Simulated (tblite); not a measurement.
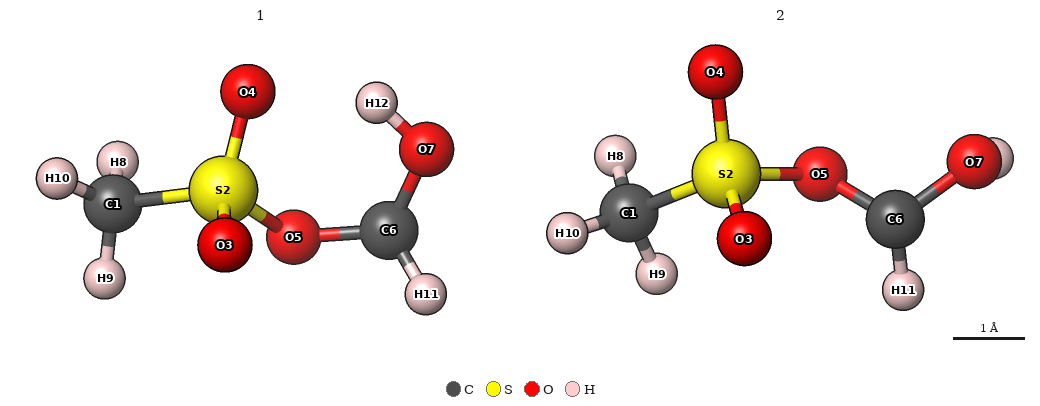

Two geometries of C2H5O4S (multiplicity 2), drawn at one scale. One is the start of a relaxation, the other its converged end. The picture is a ball-and-stick view, seen from a free direction.

Theory: GFN2-xTB geometry optimisation, gas phase (tblite). 

Which geometry has the lower energy?

Structure 1 is the relaxed one. The largest move after the best rigid fit is that of H12, 1.93 Å. Largest moves by element: H 1.93 Å, O 0.92 Å, C 0.72 Å, S 0.36 Å. Near-neighbour distances that change, for instance: S2–O4 1.510 → 1.438 Å, S2–O3 1.478 → 1.426 Å, C6–O7 1.397 → 1.348 Å, C1–H9 1.121 → 1.080 Å. Among the angles between lasting bonds that change: O5–C6–O7 105.8° → 119.5°, S2–O5–C6 108.0° → 118.6°, O5–C6–H11 107.5° → 116.9°. Groups turn about S2–O5 by about 55°. Over 110 geometry steps the energy falls by 34.6 kcal/mol.

Run time: the GFN2-xTB geometry optimisation behind this (12 atoms in its input) needed 0.92 s on one thread of Intel Xeon Platinum 8259CL, with a peak memory of 0.18 GiB. The host was shared with other jobs.
